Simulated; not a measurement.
**Run report: AlGeH6O2F, geometry relaxation (part 1 of 2)**

AlGeH6O2F, computed with RKS B3LYP/def2-SVP.

The input holds or restrains some coordinates. It belongs to a series of runs on one base structure; here: pulled along the bonds that form and break, towards end A. Figures and captions count atoms from 1; the log counts them from 0 in places.

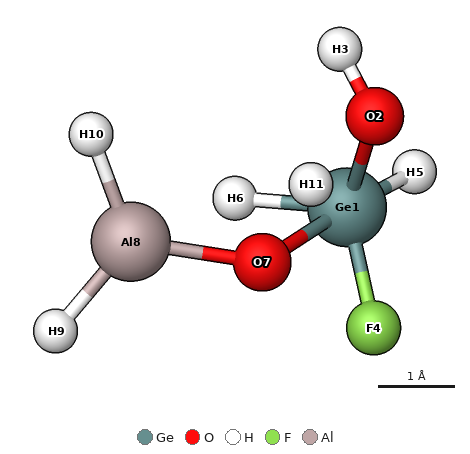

**Figure 1.** The structure as given in the input (ball-and-stick view, seen at a tilt; atoms are numbered from 1 in the order of the input). Sticks mark near contacts.

**The input**
```yaml
crystal:
  periodic: [false, false, false]
  atoms:
    - { symbol: Ge, position_ang: [0.0, 0.0, 0.0] }
    - { symbol: O, position_ang: [0.0, 0.0, 2.12] }
    - { symbol: H, position_ang: [-0.9095, -0.2814, 2.4571] }
    - { symbol: F, position_ang: [1.5842, 0.0, -0.5594] }
    - { symbol: H, position_ang: [-0.73, 1.2648, -0.5162] }
    - { symbol: H, position_ang: [-0.73, -1.2648, -0.5162] }
    - { symbol: O, position_ang: [1.0804, -1.6406, 0.6527] }
    - { symbol: Al, position_ang: [0.4764, -3.3147, 0.6824] }
    - { symbol: H, position_ang: [1.0732, -4.3766, -0.2922] }
    - { symbol: H, position_ang: [-0.6497, -3.7201, 1.683] }
    - { symbol: H, position_ang: [0.6833, -1.0376, 1.7535] }
basis:
  gaussian: { orbitals: def2-SVP }
hamiltonian:
  xc: b3lyp
relax:
  f_tol: 0.15
  max_steps: 25
  restrain:
    - { distance: [0, 6], at: 2.97, k: 30.0 }
    - { distance: [10, 1], at: 2.21, k: 30.0 }
    - { distance: [0, 1], at: 1.77, k: 30.0 }
    - { distance: [10, 6], at: 1.01, k: 30.0 }
```

Launch command:
```bash
dft run input.yaml --threads 4 --pin off --max-ram 5120MiB --backend cpu --events-out ev --progress --plain --runs-dir out
```

**Output**
```
The last accepted step is kept in [file] (removed where the run ends without a failure and the disk answers)
Engine: dft, x86_64-unknown-linux-gnu
Functional definition: B3LYP
  parameter a0 = 0.2
  parameter ax = 0.72
  parameter ac = 0.81
  exchange = (1 - a0 - ax)*slater_x + ax*b88_x + a0*exact_x
  correlation = (1 - ac)*vwn_rpa_c + ac*lyp_c
1254 factors; integrals over basis functions are off by at most 2.8e-4 eV
mean field evaluation 1: about -70000.1537 eV, gradient 7.8e1 eV
mean field evaluation 2: about -69932.9728 eV, gradient 1.9e2 eV
mean field evaluation 4: about -70010.0310 eV, gradient 2.0e1 eV
mean field evaluation 8: about -70010.7403 eV, gradient 5.1e-1 eV
mean field evaluation 16: about -70010.7607 eV, gradient 4.4e-5 eV
mean field -70010.76073289 eV, -2572.8480019355 hartree, gradient 4.4e-5 eV, S^2 0.000000; 0 other end points of the search recorded, 0 dependent functions left out
the calculation of the forces begins
reference -70010.76101941 eV, -2572.8480124652 hartree; 38, 38 occupied and 84, 84 virtual orbitals, 1254 factors
relax step   1: F+E_penalty+E_count = -70010.76073289 eV  Δ(F+E_penalty+E_count) = +0.000e0 eV  max|allowed force component| = 4.322e0 eV/Å  E_restraint = 27.94635610 eV  max|allowed force component, restraints' pulls added| = 2.653e1 eV/Å  Δτ_max = 0.0000 Å  (28 SCF iters, accepted)
  distance Ge 0 - O 6 = 2.0700 Å
  distance H 10 - O 1 = 1.2953 Å
  distance Ge 0 - O 1 = 2.1200 Å
  distance H 10 - O 6 = 1.3165 Å
these checks for a lower state are left out or cut short: starts, cluster_reference, orbital_swaps, neighbouring_geometries, increment
1254 factors; integrals over basis functions are off by at most 5.5e-4 eV
mean field -70011.69698532 eV, -2572.8824085778 hartree, gradient 8.5e-5 eV, S^2 0.000000; 0 other end points of the search recorded, 0 dependent functions left out
[... from here on the field's lines of each further geometry are left out, up to the last ...]
relax step   2: F+E_penalty+E_count = -70011.69698532 eV  Δ(F+E_penalty+E_count) = -9.363e-1 eV  max|allowed force component| = 4.168e0 eV/Å  E_restraint = 12.71853985 eV  max|allowed force component, restraints' pulls added| = 1.894e1 eV/Å  Δτ_max = 0.1948 Å  (32 SCF iters, accepted)
relax step   3: F+E_penalty+E_count = -70012.29176027 eV  Δ(F+E_penalty+E_count) = -5.948e-1 eV  max|allowed force component| = 4.138e0 eV/Å  E_restraint = 3.89249503 eV  max|allowed force component, restraints' pulls added| = 8.542e0 eV/Å  Δτ_max = 0.1947 Å  (31 SCF iters, accepted)
relax step   4: F+E_penalty+E_count = -70012.79186009 eV  Δ(F+E_penalty+E_count) = -5.001e-1 eV  max|allowed force component| = 2.664e0 eV/Å  E_restraint = 0.39815783 eV  max|allowed force component, restraints' pulls added| = 3.740e0 eV/Å  Δτ_max = 0.1938 Å  (28 SCF iters, accepted)
relax step   5: F+E_penalty+E_count = -70013.20638007 eV  Δ(F+E_penalty+E_count) = -4.145e-1 eV  max|allowed force component| = 1.369e0 eV/Å  E_restraint = 0.02293241 eV  max|allowed force component, restraints' pulls added| = 1.827e0 eV/Å  Δτ_max = 0.1946 Å  (29 SCF iters, accepted)
relax step   6: F+E_penalty+E_count = -70013.34173986 eV  Δ(F+E_penalty+E_count) = -1.354e-1 eV  max|allowed force component| = 1.057e0 eV/Å  E_restraint = 0.01155968 eV  max|allowed force component, restraints' pulls added| = 6.143e-1 eV/Å  Δτ_max = 0.2000 Å  (34 SCF iters, accepted)
relax step   7: F+E_penalty+E_count = -70013.36547662 eV  Δ(F+E_penalty+E_count) = -2.374e-2 eV  max|allowed force component| = 8.367e-1 eV/Å  E_restraint = 0.01185994 eV  max|allowed force component, restraints' pulls added| = 4.411e-1 eV/Å  Δτ_max = 0.1167 Å  (29 SCF iters, accepted)
relax step   8: F+E_penalty+E_count = -70013.40031317 eV  Δ(F+E_penalty+E_count) = -3.484e-2 eV  max|allowed force component| = 7.775e-1 eV/Å  E_restraint = 0.01332758 eV  max|allowed force component, restraints' pulls added| = 2.898e-1 eV/Å  Δτ_max = 0.2000 Å  (28 SCF iters, accepted)
relax step   9: F+E_penalty+E_count = -70013.41302379 eV  Δ(F+E_penalty+E_count) = -1.271e-2 eV  max|allowed force component| = 6.620e-1 eV/Å  E_restraint = 0.01486090 eV  max|allowed force component, restraints' pulls added| = 7.303e-2 eV/Å  Δτ_max = 0.1288 Å  (28 SCF iters, accepted)
relax step  10: F+E_penalty+E_count = -70013.41718355 eV  Δ(F+E_penalty+E_count) = -4.160e-3 eV  max|allowed force component| = 8.201e-1 eV/Å  E_restraint = 0.01279707 eV  max|allowed force component, restraints' pulls added| = 2.457e-1 eV/Å  Δτ_max = 0.1925 Å  (29 SCF iters, accepted)
relax step  11: F+E_penalty+E_count = -70013.41663339 eV  Δ(F+E_penalty+E_count) = +5.502e-4 eV  max|allowed force component| = 6.241e-1 eV/Å  E_restraint = 0.01657583 eV  max|allowed force component, restraints' pulls added| = 3.633e-1 eV/Å  Δτ_max = 0.1951 Å  (29 SCF iters, rejected (line search))
relax step  12: F+E_penalty+E_count = -70013.42603167 eV  Δ(F+E_penalty+E_count) = -8.848e-3 eV  max|allowed force component| = 7.511e-1 eV/Å  E_restraint = 0.01307448 eV  max|allowed force component, restraints' pulls added| = 1.386e-1 eV/Å  Δτ_max = 0.0975 Å  (29 SCF iters, accepted)
relax step  13: F+E_penalty+E_count = -70013.43276040 eV  Δ(F+E_penalty+E_count) = -6.729e-3 eV  max|allowed force component| = 6.912e-1 eV/Å  E_restraint = 0.01357044 eV  max|allowed force component, restraints' pulls added| = 5.688e-2 eV/Å  Δτ_max = 0.0960 Å  (29 SCF iters, accepted)
the calculation of the forces begins
reference -70013.44147084 eV, -2572.9465172382 hartree; 38, 38 occupied and 84, 84 virtual orbitals, 1254 factors
relax step  14: F+E_penalty+E_count = -70013.44116746 eV  Δ(F+E_penalty+E_count) = -8.407e-3 eV  max|allowed force component| = 6.748e-1 eV/Å  E_restraint = 0.01454765 eV  max|allowed force component, restraints' pulls added| = 1.201e-1 eV/Å  Δτ_max = 0.1459 Å  (28 SCF iters, accepted)
```

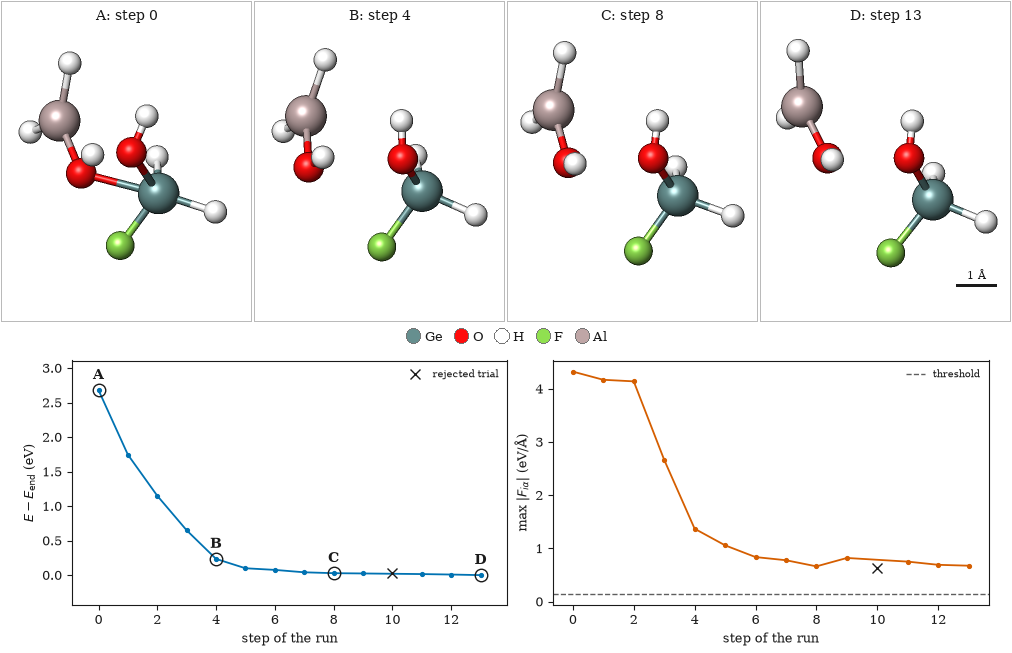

**Figure 2.** Frames of the restrained relaxation (ball-and-stick view, seen at a tilt) above the curves, on which the letters mark them (the first geometry is step 0 here and step 1 in the log).

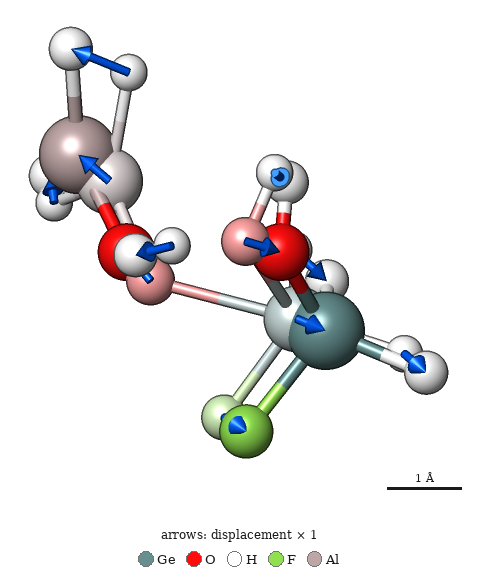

**Figure 3.** Start (faint) and end (solid) with the displacements as blue arrows, at true length (ball-and-stick view, seen at a tilt). The two geometries are laid on each other by the best rigid fit. The atom that moves furthest after the best rigid fit is H10 (0.88 Å). By element the largest moves are H 0.88 Å, F 0.61 Å, Al 0.56 Å, O 0.54 Å, Ge 0.47 Å. Distances before and after: Ge1–O7 2.070 → 2.979 Å, Ge1–O2 2.120 → 1.779 Å, O7–H11 1.316 → 0.982 Å, O7–Al8 1.780 → 1.716 Å. New bonds form: O7–H11 (1.32 → 0.98 Å). Bonds break: Ge1–O7 (2.07 → 2.98 Å). Among the angles that change: O2–Ge1–F4 109.4° → 104.4°, H5–Ge1–H6 109.5° → 114.3°, F4–Ge1–H5 109.5° → 104.7°. Over 13 geometry steps the energy falls by 2.680 eV. The largest force component goes from 4.3 to 0.67 eV/Å. The line search rejected the trial step at point 10 (counted from 0) and went back. (Atoms are counted from 1 in the order of the input.)

```
  distance Ge 0 - O 6 = 2.9789 Å
  distance H 10 - O 1 = 2.2059 Å
  distance Ge 0 - O 1 = 1.7790 Å
  distance H 10 - O 6 = 0.9818 Å
1254 factors; integrals over basis functions are off by at most 8.8e-4 eV
mean field -70013.44116746 eV, -2572.9465060891 hartree, gradient 1.1e-5 eV, S^2 0.000000; 1 other end points of the search recorded, 0 dependent functions left out
the calculation of the forces begins
reference -70013.44147084 eV, -2572.9465172382 hartree; 38, 38 occupied and 84, 84 virtual orbitals, 1254 factors
Total energy: -70013.44147084 eV, -2572.9465172382 hartree
Atom 0 at    -0.161669     0.438968    -0.042857 Å, force    -0.111946     0.273578    -0.345929 eV/Å
Atom 1 at    -0.299227     0.233433     1.718859 Å, force     0.028792    -0.123434     0.274988 eV/Å
Atom 2 at    -1.010445    -0.361589     1.991738 Å, force     0.025729     0.002134    -0.020321 eV/Å
Atom 3 at     1.545186     0.585967    -0.327437 Å, force     0.026793    -0.008255     0.006250 eV/Å
Atom 4 at    -0.740843     1.817392    -0.414472 Å, force     0.019680    -0.010712     0.006959 eV/Å
Atom 5 at    -0.756387    -0.730110    -0.836292 Å, force    -0.004777    -0.008219    -0.016585 eV/Å
Atom 6 at     1.045697    -2.141999     0.825871 Å, force     0.068909     0.217720     0.674772 eV/Å
Atom 7 at     0.558265    -3.779864     0.978554 Å, force    -0.064492     0.052774     0.054287 eV/Å
Atom 8 at     0.877075    -4.714491    -0.250011 Å, force     0.002765     0.001151     0.013123 eV/Å
Atom 9 at    -0.258303    -4.237938     2.269844 Å, force     0.102160     0.022428    -0.084078 eV/Å
Atom 10 at     1.078950    -1.480770     1.550904 Å, force    -0.093612    -0.419166    -0.563466 eV/Å
Dipole moment:    -0.584492    -0.201745     0.151792 e Å
```

**Trajectory as extended XYZ (Å, eV, eV/Å), 14 frames, from step=1 to step=14**
```
11
Properties=species:S:1:pos:R:3:forces:R:3 step=1 energy=-70010.76073
Ge    0.0000    0.0000    0.0000   -1.2199  -1.7791   0.9677
O     0.0000    0.0000    2.1200   -1.2030  -0.7866  -1.3701
H    -0.9095   -0.2814    2.4571    1.5377   0.4490  -0.5322
F     1.5842    0.0000   -0.5594    2.0425   2.9732  -2.2355
H    -0.7300    1.2648   -0.5162    0.2598   0.3608   0.5384
H    -0.7300   -1.2648   -0.5162   -1.0452   0.6739  -0.3787
O     1.0804   -1.6406    0.6527   -1.3020  -2.5787   4.3219
Al    0.4764   -3.3147    0.6824    0.7980   1.1988  -0.1406
H     1.0732   -4.3766   -0.2922    0.1454  -0.1497  -0.2091
H    -0.6497   -3.7201    1.6830   -0.3254  -0.0268   0.3032
H     0.6833   -1.0376    1.7535    0.3120  -0.3347  -1.2650
11
Properties=species:S:1:pos:R:3:forces:R:3 step=2 energy=-70011.69699
Ge   -0.0632    0.0962    0.0264    0.2275  -2.8602   1.4266
O    -0.0819    0.1135    2.0535   -0.6477  -0.5850  -1.7979
H    -0.9077   -0.2758    2.4553    0.8574   0.5851  -0.7515
F     1.5658    0.0333   -0.5660   -0.0477   1.7310  -0.5959
H    -0.7365    1.2861   -0.5148   -0.3913   1.4237  -0.1355
H    -0.7411   -1.2450   -0.5162   -0.3233   1.0927   0.1739
O     1.1714   -1.7672    0.7695   -1.2896   0.5566   4.1682
Al    0.4733   -3.3370    0.6838    0.4643  -0.0416   0.1441
H     1.0757   -4.3803   -0.2957    0.1023  -0.1905  -0.3456
H    -0.6545   -3.7212    1.6873   -0.4122  -0.0446   0.2435
H     0.7769   -1.1738    1.6815    1.4602  -1.6672  -2.5301
```

Time and hardware: the B3LYP/def2-SVP relaxation behind this (11 atoms in its input) needed 12 s of wall time on 4 threads of AMD EPYC 9R45 (Zen 5), with a peak memory of 0.34 GiB. The host was shared with other jobs. The program was a development build.
